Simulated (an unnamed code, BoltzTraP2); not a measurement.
**Carriers in Rb3TeBr (invented, antiperovskite type)**

Aim: where do the bands of Rb3TeBr (invented, antiperovskite type) have their extrema, how heavy are electrons and holes, and what Seebeck coefficient follows?

Main program and level: unnamed code; DFT PBE, scalar-relativistic, plane waves, PAW.

**1. Set-up**

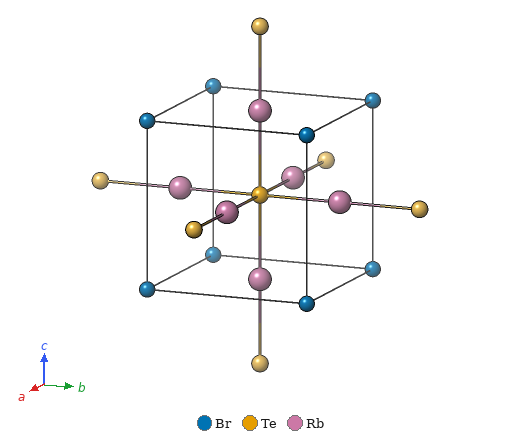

Start, viewed slightly off an axis; bromine blue, tellurium orange, rubidium pink. Some periodic images of atoms are drawn too.

**2. A first look on a coarse mesh**

A cheap first run: it tells metal from semiconductor and sets the mesh and the occupations of what follows.

input.yaml

```yaml
crystal:
  lattice:
    - [7.46, 0.0, 0.0]
    - [0.0, 7.46, 0.0]
    - [0.0, 0.0, 7.46]
  atoms:
    - { symbol: Br, position: [0.0, 0.0, 0.0] }
    - { symbol: Te, position: [0.5, 0.5, 0.5] }
    - { symbol: Rb, position: [0.5, 0.5, 0.0] }
    - { symbol: Rb, position: [0.5, 0.0, 0.5] }
    - { symbol: Rb, position: [0.0, 0.5, 0.5] }
kpoints:
  mp_grid: { grid: [4, 4, 4] }
hamiltonian:
  xc: pbe
scf:
  occupations: { method: gaussian, width: 0.1 }
output:
  forces: true
  stress: true
  eigenvalues: true
```

Launch:

```sh
$ dft run input.yaml --threads 4 --pin off --max-ram 9216MiB --backend cpu --events-out ev --progress --plain --runs-dir out
```

Numbers of over 12 decimals in the logs are rounded to 6 here.

The program printed:

```text
Engine: dft, x86_64-unknown-linux-gnu
Pseudopotentials: kind: paw
Pseudopotential: Br, paw, valence charge 7, recommended cutoff 420 eV (normal), Br.paw
Pseudopotential: Te, paw, valence charge 16, recommended cutoff 420 eV (normal), Te.paw
Pseudopotential: Rb, paw, valence charge 9, recommended cutoff 420 eV (normal), Rb.paw
Functional definition: PBE
  parameter kappa = 0.804
  parameter beta = 0.066725
  exchange = pbe_x(kappa = kappa, mu = beta*pi^2/3)
  correlation = pbe_c(beta = beta)
Crystal: 5 atoms, lattice volume = 415.161 Å³
Basis set: ecut = 420 eV, 8217 PW (Γ), exchange–correlation on 100×100×100 points (8 copies of the dense FFT grid, shifted against one another)
Bands: 30, of which v1, the nominal top of the filled ones, is band 25 counted from 1 (24 counted from 0)
Symmetry: 48 space group operations
Space group: Pm-3m (ITA 221), of the structure as read, at distance tolerance 7.5e-5 Å
k-points: 10 of 64
Non-local potential: Br, projectors of the file, l = 0: 2, l = 1: 2, l = 2: 2
Non-local potential: Te, projectors of the file, l = 0: 2, l = 1: 2, l = 2: 2, l = 3: 2
Non-local potential: Rb, projectors of the file, l = 0: 3, l = 1: 2, l = 2: 2
PAW form: soft (Blöchl's): semilocal exchange-correlation on the pseudo side does not see the compensation charge
PAW one-centre angular grid: Br, 110 points (default); XC on 64 Gauss nodes
PAW one-centre angular grid: Te, 590 points (default); XC on 64 Gauss nodes
PAW one-centre angular grid: Rb, 110 points (default); XC on 64 Gauss nodes
Initial density: superposition of atomic densities (neutral atoms: chi_scale 0, normalization atom), corrected by the library's trained network
Initial wavefunctions: pseudopotential atomic-orbital guess
Functional: x = pbe(κ = 0.804, μ = 0.219515), c = pbe(β = 0.066725)
SCF iter   1: F=—  HF=-19570.219260 eV  |F-HF|=—  |Δ(HF+E_count)|=         —  Δρ=1.31e-3  dr2=3.89e-2  ethr=1.77e-3  ⟨swp⟩=9.4  Hψ=1403  notcnv=0
preconditioner: auto → Resta (q_TF=auto, 1.917 Å⁻¹)  ε∞=1.9  [insulator: Δε(μ)=1.722 eV  Ē_g=10.982 eV  σ=0.100 eV  W_gap=1.00  n_scr=56 (ndim 8)  ℏωp=10.6 eV  f_vac=0.386  D(μ)=0.00/eV (n_scr^D=0)  ε∞_Penn≈1.9]
SCF iter   2: F=—  HF=-19570.210769 eV  |F-HF|=—  |Δ(HF+E_count)|=   8.49e-3  Δρ=5.11e-4  dr2=4.39e-3  ethr=7.77e-5  ⟨swp⟩=2.2  Hψ=456  notcnv=0  defer=4
SCF iter   3: F=—  HF=-19570.211185 eV  |F-HF|=—  |Δ(HF+E_count)|=   4.17e-4  Δρ=2.58e-4  dr2=1.09e-3  ethr=8.77e-6  ⟨swp⟩=2.8  Hψ=547  notcnv=0  defer=6
SCF iter   4: F=—  HF=-19570.211636 eV  |F-HF|=—  |Δ(HF+E_count)|=   4.50e-4  Δρ=7.91e-5  dr2=6.90e-5  ethr=2.19e-6  ⟨swp⟩=2.0  Hψ=354  notcnv=0  defer=6
SCF iter   5: F=—  HF=-19570.211321 eV  |F-HF|=—  |Δ(HF+E_count)|=   3.14e-4  Δρ=1.98e-5  dr2=2.38e-6  ethr=1.38e-7  ⟨swp⟩=2.0  Hψ=543  notcnv=0  defer=7
SCF iter   6: F=-19570.211329 eV  HF=-19570.211329 eV  |F-HF|=1.42e-7  |Δ(HF+E_count)|=   7.76e-6  Δρ=4.27e-6  dr2=6.94e-8  ethr=2.00e-10  ⟨swp⟩=12.2  Hψ=1968  notcnv=0
SCF 1 converged in 6 iterations: F = -19570.211329 eV  dr2 = 6.94e-8
  greatest PAW one-centre occupation: 0.998 electrons in one spin orbital (limit 2), on the Te atom at site 1 (counted from 0), in its partial waves of l = 2
SCF converged after 6 iterations
Free energy (F): -19570.211329 eV
Harris-Foulkes:  -19570.211329 eV  (|F-HF|=1.42e-7)
Internal energy: -19570.211329 eV  (E = F + TS)
E sigma→0 (E₀):  -19570.211329 eV
Fermi energy:    0.823589 eV
--- Per-component energies (eV) ---
  E_band       = -758.351026
  E_kinetic    = 887.065138
  E_local      = -5103.289012  (includes V_loc(G=0)·N_el)
  E_nonlocal   = 278.786995
  E_hartree    = 2149.492956
  E_xc         = -779.059618
  E_vxc        = -616.320675  (∫ρ·V_xc dr)
  E_paw        = -14763.486755  (= ΣΔE_a)
  E_vpaw       = -503.576819  (= ΣTr[D̂ρ^β])
  E_aug_tail   = -0.000185  (compensation charges beyond the density's cutoff)
  E_ewald      = -2239.720849
  E_smearing   = -0.000000  (= −TS)
  E_closure    = 0.000000  (closes the sum)
  Σ components = -19570.211329   (vs F -19570.211329, Δ=0.00e0)
--- Forces (eV/Å), atoms counted from 1 ---
  atom   1  Br    -0.00000000    -0.00000000    -0.00000000
  atom   2  Te     0.00000000    -0.00000000     0.00000000
  atom   3  Rb    -0.00000000    -0.00000000     0.00000000
  atom   4  Rb    -0.00000000     0.00000000    -0.00000000
  atom   5  Rb     0.00000000     0.00000000     0.00000000
  max |Σ_I F_I| component: 1.15e-29 eV/Å
--- Stress (GPa, compression-positive) ---
       -1.022557      -0.000000       0.000000
       -0.000000      -1.022557       0.000000
        0.000000       0.000000      -1.022557
  P = ⅓ Tr σ = -1.0226 GPa (-10.226 kbar)
--- Band table (eV; the first three rows and the last of 10) ---
  k-point 0: bands = [... 21 lower, -0.7549, 0.0398, 0.0398, 0.0398, 1.5991, 3.4174, 3.4174, 4.1112, ... 1 higher]
  k-point 1: bands = [... 21 lower, -0.7530, -0.2134, 0.0213, 0.0213, 1.9195, 3.3337, 3.6394, 4.1787, ... 1 higher]
  k-point 2: bands = [... 21 lower, -0.7509, -0.4240, 0.0030, 0.0030, 2.4893, 2.7912, 4.2437, 4.2446, ... 1 higher]
  k-point 9: bands = [... 21 lower, -0.7763, -0.4558, -0.4558, -0.4558, 3.8131, 3.8131, 3.8131, 3.9159, ... 1 higher]
```

Run time: 1.7 s. Hardware: 4 threads of Intel Xeon Platinum 8488C (Sapphire Rapids), shared host; peak memory 0.78 GiB; 5.6 s of CPU time.

This step gave:

```yaml
free_energy: -19570.2113 eV
pressure: -1.023 GPa
energy_per_atom: -3914.0423 eV
volume_per_atom: 83.03 Å³
vbm_k: 0, 0, 0
cbm_k: 0, 0, 0
gap_on_the_ground_state_mesh: 1.559 eV
direct_gap_on_the_ground_state_mesh: 1.559 eV
```

The cell starts stretched (-1.0 GPa), and the mesh shows a gap of 1.56 eV.

**3. Relaxation**

Band edges move by tens of meV for each per cent of volume, so cell and ions are relaxed before anything is read from the bands.

input.yaml, the sections that differ from step 2:

```yaml
scf:
  occupations: { method: gaussian, width: 0.02 }
output:
  forces: true
  stress: true
  eigenvalues: true
  write_density: true
  write_potential: true
  elf: true
  volumetric_format: npy
relax:
  adjacent_minimum: "off"
  f_tol: 0.005
  max_steps: 80
  cell: { stress_tol: 0.05 }
# crystal, kpoints, hamiltonian: as in step 2
```

The program printed:

```text
[...]
Crystal: 5 atoms, lattice volume = 415.161 Å³
Basis set: ecut = 420 eV, 8217 PW (Γ), exchange–correlation on 100×100×100 points (8 copies of the dense FFT grid, shifted against one another)
Bands: 30, of which v1, the nominal top of the filled ones, is band 25 counted from 1 (24 counted from 0)
Symmetry: 48 space group operations
[...]
k-points: 10 of 64
[...]
SCF iter   1: F=—  HF=-19570.219257 eV  |F-HF|=—  |Δ(HF+E_count)|=         —  Δρ=1.31e-3  dr2=3.89e-2  ethr=1.77e-3  ⟨swp⟩=10.1  Hψ=1455  notcnv=0
[...]
SCF iter   6: F=-19570.211329 eV  HF=-19570.211329 eV  |F-HF|=1.42e-7  |Δ(HF+E_count)|=   7.76e-6  Δρ=4.27e-6  dr2=6.73e-8  ethr=2.00e-10  ⟨swp⟩=16.6  Hψ=2881  notcnv=0
SCF 1 converged in 6 iterations: F = -19570.211329 eV  dr2 = 6.73e-8
[...]
relax step   1: F+E_penalty+E_count = -19570.21132916 eV  Δ(F+E_penalty+E_count) = +0.000e0 eV  max|allowed force component| = 1.628e-29 eV/Å  Δτ_max = 0.0000 Å  P = -1.023 GPa  Ω = 415.161 Å³  (6 SCF iters, dr2 threshold 1.00e-7 eV, accepted)
Crystal: 5 atoms, lattice volume = 400.925 Å³
Basis set: ecut = 420 eV, 7809 PW (Γ), exchange–correlation on 100×100×100 points (8 copies of the dense FFT grid, shifted against one another)
[...]
iter 1 solved again at ethr=1.35e-5 eV; its pass at ethr=3.10e-3 eV (dr2=6.77e-3 eV) is discarded
[...]
SCF iter   5: F=-19570.298729 eV  HF=-19570.298729 eV  |F-HF|=2.73e-7  |Δ(HF+E_count)|=   7.55e-6  Δρ=6.63e-6  dr2=3.58e-7  ethr=1.00e-9  ⟨swp⟩=12.3  Hψ=2864  notcnv=0
SCF 2 converged in 5 iterations: F = -19570.298729 eV  dr2 = 3.58e-7
relax step   2: F+E_penalty+E_count = -19570.29872923 eV  Δ(F+E_penalty+E_count) = -8.740e-2 eV  max|allowed force component| = 8.829e-30 eV/Å  Δτ_max = 0.0000 Å  P = -0.936 GPa  Ω = 400.925 Å³  energy of the carried Pulay correction = +2.225e-4 eV  (5 SCF iters, dr2 threshold 5.00e-7 eV, accepted)
Crystal: 5 atoms, lattice volume = 344.481 Å³
Basis set: ecut = 420 eV, 6763 PW (Γ), exchange–correlation on 100×100×100 points (8 copies of the dense FFT grid, shifted against one another)
[...]
SCF iter   7: F=-19570.531937 eV  HF=-19570.531937 eV  |F-HF|=2.17e-7  |Δ(HF+E_count)|=   1.29e-6  Δρ=2.96e-6  dr2=4.51e-8  ethr=1.00e-9  ⟨swp⟩=17.4  Hψ=2876  notcnv=0
SCF 3 converged in 7 iterations: F = -19570.531937 eV  dr2 = 4.51e-8
relax step   3: F+E_penalty+E_count = -19570.53193685 eV  Δ(F+E_penalty+E_count) = -2.332e-1 eV  max|allowed force component| = 4.675e-29 eV/Å  Δτ_max = 0.0000 Å  P = -0.280 GPa  Ω = 344.481 Å³  energy of the carried Pulay correction = +1.187e-3 eV  (7 SCF iters, dr2 threshold 5.00e-7 eV, accepted)
[...]
relax step   4: F+E_penalty+E_count = -19570.54268037 eV  Δ(F+E_penalty+E_count) = -1.074e-2 eV  max|allowed force component| = 4.339e-29 eV/Å  Δτ_max = 0.0000 Å  P = +0.133 GPa  Ω = 324.952 Å³  energy of the carried Pulay correction = +1.555e-3 eV  (6 SCF iters, dr2 threshold 1.97e-7 eV, accepted)
[...]
relax step   5: F+E_penalty+E_count = -19570.54483098 eV  Δ(F+E_penalty+E_count) = -2.151e-3 eV  max|allowed force component| = 5.726e-30 eV/Å  Δτ_max = 0.0000 Å  P = -0.009 GPa  Ω = 330.975 Å³  energy of the carried Pulay correction = +1.440e-3 eV  (6 SCF iters, dr2 threshold 4.39e-8 eV, accepted)
Basis set: ecut = 420 eV, 6451 PW (Γ), exchange–correlation on 96×96×96 points (8 copies of the dense FFT grid, shifted against one another)
[...]
SCF iter   5: F=-19570.543572 eV  HF=-19570.543572 eV  |F-HF|=8.73e-11  |Δ(HF+E_count)|=   1.02e-9  Δρ=1.07e-7  dr2=4.35e-11  ethr=1.00e-12  ⟨swp⟩=9.6  Hψ=1922  notcnv=0
SCF 6 converged in 5 iterations: F = -19570.543572 eV  dr2 = 4.35e-11
relax step   6: F+E_penalty+E_count = -19570.54357235 eV  Δ(F+E_penalty+E_count) = +1.259e-3 eV  max|allowed force component| = 4.135e-30 eV/Å  Δτ_max = 0.0000 Å  P = -0.011 GPa  Ω = 330.975 Å³  stress off target by 1.11e-2 GPa  SCF on the basis re-selected at this cell (its energy is not comparable with the rows above)  (5 SCF iters)
basis re-selected at this cell: Δ(F+E_penalty+E_count) = +1.259e-3 eV, ΔP = -0.002 GPa vs the last step (what re-selecting the basis moved, of the pressure what is left beyond the Pulay correction that the steps carried, after the strain that the cell walked since its last selection, with what the two solves' SCF thresholds leave and, on support functions, any second-order correction that the steps lacked; it is no measure of the basis error at this ecutwfc). The dense FFT grid was sized anew with the basis: this SCF ran on 48×48×48 points, the steps before it on 50×50×50, so part of this shift can come from that change (see relax.cell in the input reference). [rest of the remark cut]
SCF converged after 5 iterations
Free energy (F): -19570.543572 eV
[...]
Internal energy: -19570.543572 eV  (E = F + TS)
E sigma→0 (E₀):  -19570.543572 eV
Fermi energy:    1.864420 eV
[...]
--- Stress (GPa, compression-positive) ---
       -0.011102       0.000000      -0.000000
        0.000000      -0.011102      -0.000000
       -0.000000      -0.000000      -0.011102
  P = ⅓ Tr σ = -0.0111 GPa (-0.111 kbar)
--- Band table (eV; the first three rows and the last of 10) ---
  k-point 0: bands = [... 21 lower, -0.1153, 1.0764, 1.0764, 1.0764, 2.6521, 4.5587, 4.5587, 5.0771, ... 1 higher]
  k-point 1: bands = [... 21 lower, -0.1149, 0.6801, 1.0406, 1.0406, 3.0490, 4.5643, 4.8229, 5.1708, ... 1 higher]
  k-point 2: bands = [... 21 lower, -0.1144, 0.3551, 1.0061, 1.0061, 3.8421, 3.9203, 5.2903, 5.3690, ... 1 higher]
  k-point 9: bands = [... 21 lower, -0.1503, 0.2782, 0.2782, 0.2782, 4.9727, 5.1636, 5.1636, 5.1636, ... 1 higher]
--- Relaxed structure (5 steps of the walk, 5 accepted, 1 SCFs on fresh bases) ---
  F+E_penalty+E_count = -19570.54357235 eV   max|allowed force component| = 4.135e-30 eV/Å   (the final SCF, on the basis selected at the relaxed cell)
  cell:  # Å, volume = 330.9753 Å³
    - [6.917224, 0, 0]
    - [0, 6.917224, 0]
    - [0, 0, 6.917224]
  atoms:
    - { symbol: Br, position: [0, 0, 0] }
    - { symbol: Te, position: [0.5, 0.5, 0.5] }
    - { symbol: Rb, position: [0.5, 0.5, 0] }
    - { symbol: Rb, position: [0.5, 0, 0.5] }
    - { symbol: Rb, position: [0, 0.5, 0.5] }
```

It took 10 s on 4 threads; peak memory 0.82 GiB.

The steps of the relaxation:

| step | energy less that of the first step (eV) | largest force component (eV/Å) | pressure (GPa) | volume (Å³) |
| --- | --- | --- | --- | --- |
| 1 | 0.0000 | 0.0000 | -1.02 | 415.16 |
| 2 | -0.0874 | 0.0000 | -0.94 | 400.92 |
| 3 | -0.3206 | 0.0000 | -0.28 | 344.48 |
| 4 | -0.3314 | 0.0000 | 0.13 | 324.95 |
| 5 | -0.3335 | 0.0000 | -0.01 | 330.98 |
| 6* | -0.3322 | 0.0000 | -0.01 | 330.98 |

Relaxation steps marked * repeat the geometry before them on a plane-wave basis chosen anew for their cell, so energy and pressure can jump there.

Forces are held to the 48 operations that the run works with; a distortion that breaks them can't arise in this run.

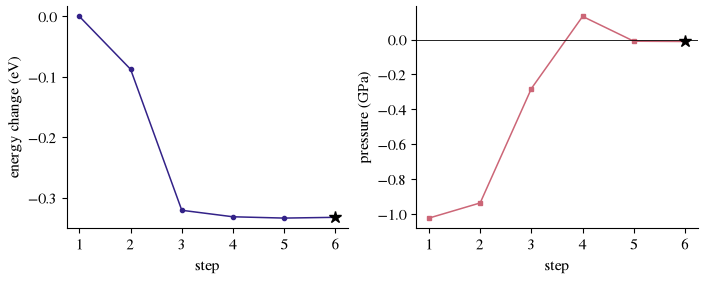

Energy and pressure along the relaxation. Stars mark steps on a basis chosen anew.

| conventional cell, symmetrised | before | after | change |
| --- | --- | --- | --- |
| a (Å) | 7.460 | 6.917 | -7.3 % |
| b (Å) | 7.460 | 6.917 | -7.3 % |
| c (Å) | 7.460 | 6.917 | -7.3 % |
| volume (Å³/atom) | 83.03 | 66.20 | -20.3 % |

Final coordinates:

```xyz
5
Lattice="6.9172 0.0000 0.0000 0.0000 6.9172 0.0000 0.0000 0.0000 6.9172" Properties=species:S:1:pos:R:3 pbc="T T T"
Br    0.0000    0.0000    0.0000
Te    3.4586    3.4586    3.4586
Rb    3.4586    3.4586    0.0000
Rb    3.4586    0.0000    3.4586
Rb    0.0000    3.4586    3.4586
```

This step gave:

| Property | Result |
| --- | --- |
| free energy | -19570.5436 eV |
| pressure | -0.01110 GPa |
| energy per atom | -3914.1087 eV |
| volume per atom | 66.20 Å³ |
| gap on the ground-state mesh | 1.576 eV |
| direct gap on the ground-state mesh | 1.576 eV |

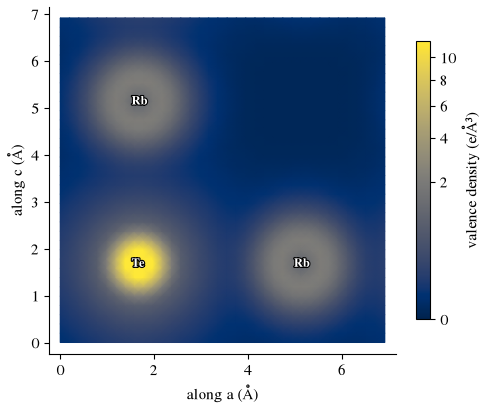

Valence density in the ac plane at fractional y = 0.500, with atoms of Te and Rb within 0.2 Å of it. It is the smooth field of the valence electrons, not physical close to the nuclei. The map starts off the cell's origin, so that atoms lie inside it. The colour scale is stretched toward low values.

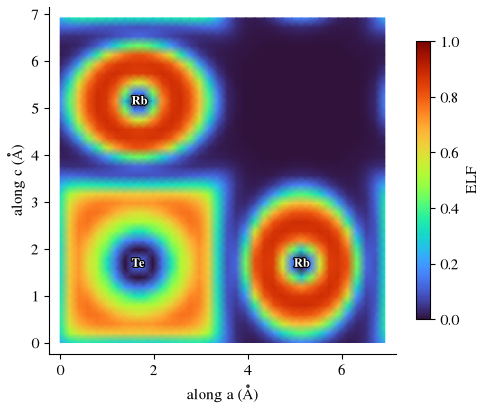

ELF in the ac plane at fractional y = 0.500, with atoms of Te and Rb within 0.2 Å of it. It is the smooth field of the valence electrons, not physical close to the nuclei. The map starts off the cell's origin, so that atoms lie inside it.

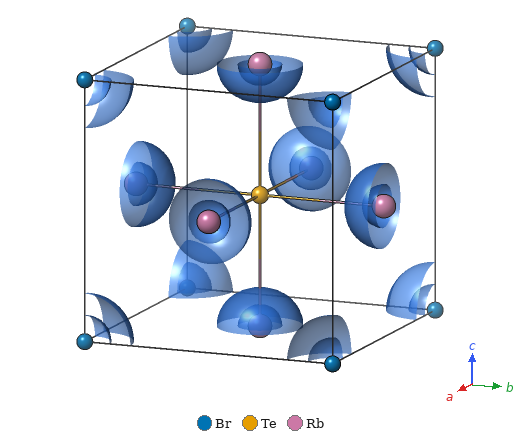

Surface of ELF = 0.8.

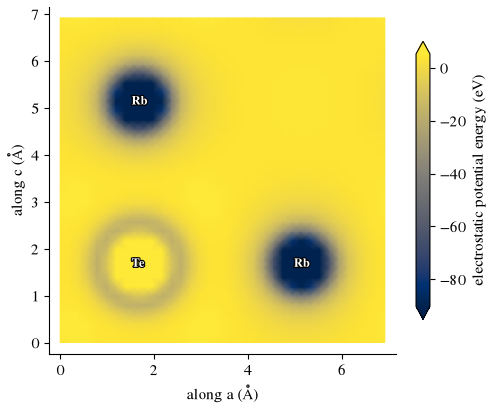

Electrostatic potential energy in the ac plane at fractional y = 0.500, with atoms of Te and Rb within 0.2 Å of it. With pseudopotentials it is smooth inside the atoms' cores, unlike the true potential. The map starts off the cell's origin, so that atoms lie inside it.

**4. Relaxing the structure**

This relaxation starts from the cell in which the run before ended, with a plane-wave basis chosen for that cell.

Changes to input.yaml since step 3:

```diff
@@ -2,5 +2,5 @@
   lattice:
-    - [7.46, 0.0, 0.0]
-    - [0.0, 7.46, 0.0]
-    - [0.0, 0.0, 7.46]
+    - [6.9172244637, 0.0, 0.0]
+    - [0.0, 6.9172244637, 0.0]
+    - [0.0, 0.0, 6.9172244637]
   atoms:
```

The program printed:

```text
[...]
Crystal: 5 atoms, lattice volume = 330.975 Å³
Basis set: ecut = 420 eV, 6451 PW (Γ), exchange–correlation on 96×96×96 points (8 copies of the dense FFT grid, shifted against one another)
Bands: 30, of which v1, the nominal top of the filled ones, is band 25 counted from 1 (24 counted from 0)
Symmetry: 48 space group operations
[...]
k-points: 10 of 64
[...]
cell:  # Å, volume = 330.9753 Å³
    - [6.9172244637, 0.0, 0.0]
    - [0.0, 6.9172244637, 0.0]
    - [0.0, 0.0, 6.9172244637]
  atoms:
    - { symbol: Br, position: [0.0, 0.0, 0.0] }
    - { symbol: Te, position: [0.500000, 0.500000, 0.500000] }
    - { symbol: Rb, position: [0.500000, 0.500000, 0.0] }
    - { symbol: Rb, position: [0.500000, 0.0, 0.500000] }
    - { symbol: Rb, position: [0.0, 0.500000, 0.500000] }
[key lines of the parts left out:]
SCF converged after 6 iterations
Free energy (F): -19570.543572 eV
Fermi energy:    1.864420 eV
P = ⅓ Tr σ = -0.0111 GPa (-0.111 kbar)
```

The job ended after 2.6 s (4 threads; peak memory 0.69 GiB).

Little changed from the start: no atom moved by 0.005 Å and no cell edge by 0.1 %.

**5. Tighter thresholds**

The runs that follow take small differences, which need a base closer to rest than an ordinary relaxation gives.

input.yaml, the sections that differ from step 4:

```yaml
scf:
  occupations: { method: fixed }
output:
  forces: true
  stress: true
  eigenvalues: true
relax:
  adjacent_minimum: "off"
  f_tol: 0.001
  max_steps: 60
  cell: { stress_tol: 0.01 }
# crystal, kpoints, hamiltonian: as in step 4
```

The program printed:

```text
[...]
Crystal: 5 atoms, lattice volume = 330.975 Å³
Basis set: ecut = 420 eV, 6451 PW (Γ), exchange–correlation on 96×96×96 points (8 copies of the dense FFT grid, shifted against one another)
Bands: 30, of which v1, the nominal top of the filled ones, is band 25 counted from 1 (24 counted from 0)
Symmetry: 48 space group operations
[...]
k-points: 10 of 64
[...]
--- Relaxed structure (2 steps of the walk, 2 accepted, 1 SCFs on fresh bases) ---
[...]
cell:  # Å, volume = 330.8594 Å³
    - [6.916417, 0, 0]
    - [0, 6.916417, 0]
    - [0, 0.0, 6.916417]
  atoms:
    - { symbol: Br, position: [0, 0, 0] }
    - { symbol: Te, position: [0.500000, 0.500000, 0.500000] }
    - { symbol: Rb, position: [0.500000, 0.500000, 0] }
    - { symbol: Rb, position: [0.500000, 0, 0.500000] }
    - { symbol: Rb, position: [0, 0.500000, 0.500000] }
[key lines of the parts left out:]
SCF converged after 8 iterations
Free energy (F): -19570.543582 eV
Fermi energy:    1.078368 eV
P = ⅓ Tr σ = -0.0085 GPa (-0.085 kbar)
```

Run time: 4.1 s. Hardware: 4 threads; peak memory 0.72 GiB; 15 s of CPU time.

Little changed from the start: no atom moved by 0.005 Å and no cell edge by 0.1 %.

Numbers from this step:

```yaml
pressure: -0.008512 GPa
volume_per_atom: 66.17 Å³
```

(Part 1 of 3 ends here.)

[Launcher and loader lines and one remark on files are left out of these logs.]

[Logs are printed without paths, hosts, clocks, repeated set-up lines and the standing remarks that a program may print on its own settings, such as how far it seeks lower states.]

[Hosts, paths, dates, database ids (printed as entryN), source tags and the programs' standing remarks are cut or masked in the printed files.]
